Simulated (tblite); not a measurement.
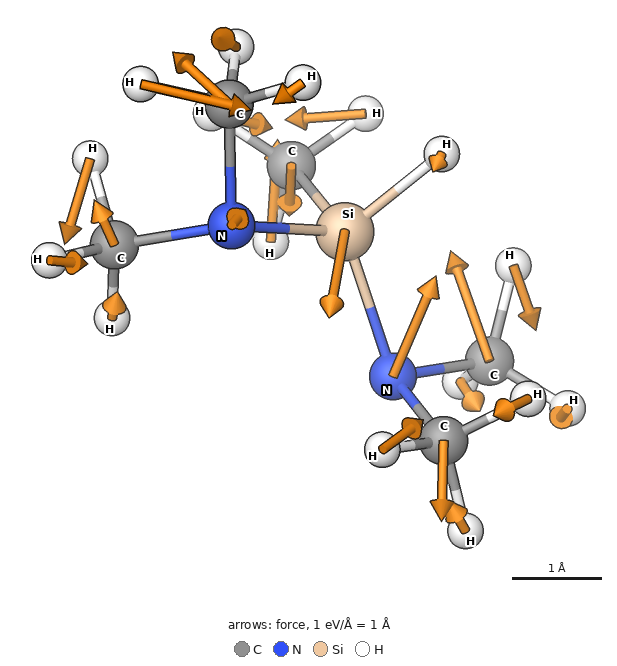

Starting geometry of C5H16N2Si with the computed forces as orange arrows. The picture is a ball-and-stick view, seen from a free direction.

Theory: GFN2-xTB geometry optimisation, gas phase (tblite). 

### Is this structure relaxed? If not, where do the atoms go?

It isn't relaxed: the largest force vector, on a C atom, is 1.41 eV/Å. The final displacements have little in common with the starting forces (cosine between the two patterns 0.28). The energy falls by 30.6 kcal/mol in 175 geometry steps. The largest move after the best rigid fit is that of an H atom, 1.30 Å. Largest moves by element: H 1.30 Å, C 0.66 Å, Si 0.43 Å, N 0.40 Å. Among the contacts that change: N–Si 1.776 → 1.723 Å, C–H 1.132 → 1.095 Å, C–N 1.474 → 1.440 Å, C–H 1.116 → 1.085 Å. Bond angles that change, for instance: C–N–Si 105.6° → 122.2°, Si–N–C 106.3° → 121.0°, N–Si–N 114.6° → 104.7°. Among other motions, groups turn about C–Si by about 30°. Cost: 2.8 s on 1 thread of Arm Neoverse N1, with other jobs on the host.
